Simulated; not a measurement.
```sh
dft run in.yaml --threads 2 --pin off --events-out ev --progress --plain --max-ram 4352MiB
```

```yaml
crystal:
  periodic: [false, false, false]
  atoms:
    - {symbol: Al, position_ang: [-0.500289, 1.195361, 0.018653]}
    - {symbol: C, position_ang: [0.603072, -0.339008, 0.409349]}
    - {symbol: C, position_ang: [0.351765, -1.433957, -0.245711]}
    - {symbol: S, position_ang: [-0.013996, -2.698779, -1.070242]}
    - {symbol: H, position_ang: [-1.639432, 1.044374, -1.065959]}
    - {symbol: H, position_ang: [-0.204158, 2.533451, 0.810512]}
    - {symbol: H, position_ang: [1.403038, -0.301443, 1.143397]}
basis:
  gaussian: {orbitals: def2-TZVPP}
hamiltonian: {xc: r2scan, dispersion: d4}
```

What structure does this define?

The molecule is C₂H₃AlS. The point group is Cs. All atoms lie on one plane. Coordination: 1 Al trigonal planar; 1 C trigonal planar; 1 C linear.

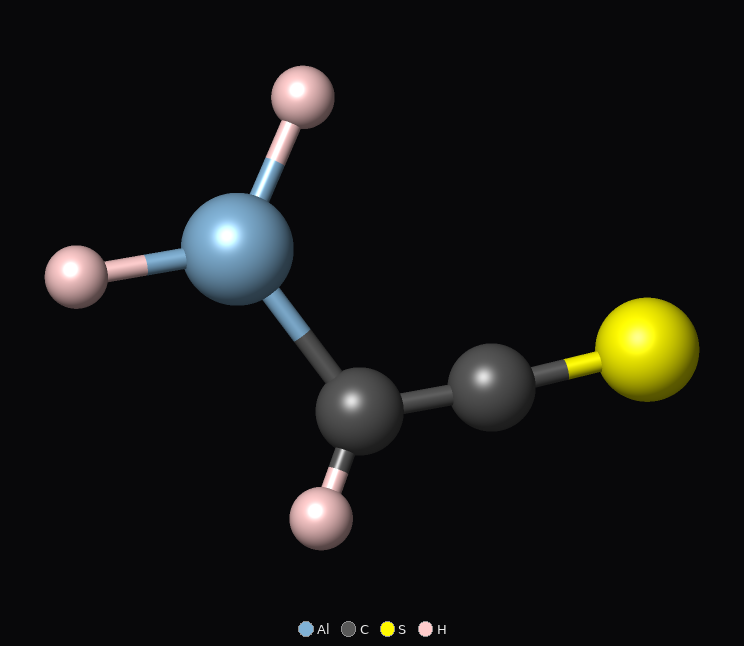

Time and hardware: the r2SCAN-D4/def2-TZVPP run behind this (7 atoms in its input) needed 4.2 s on 2 threads of Arm Neoverse V2. The host was shared, so the time is rough. The program was a development build.
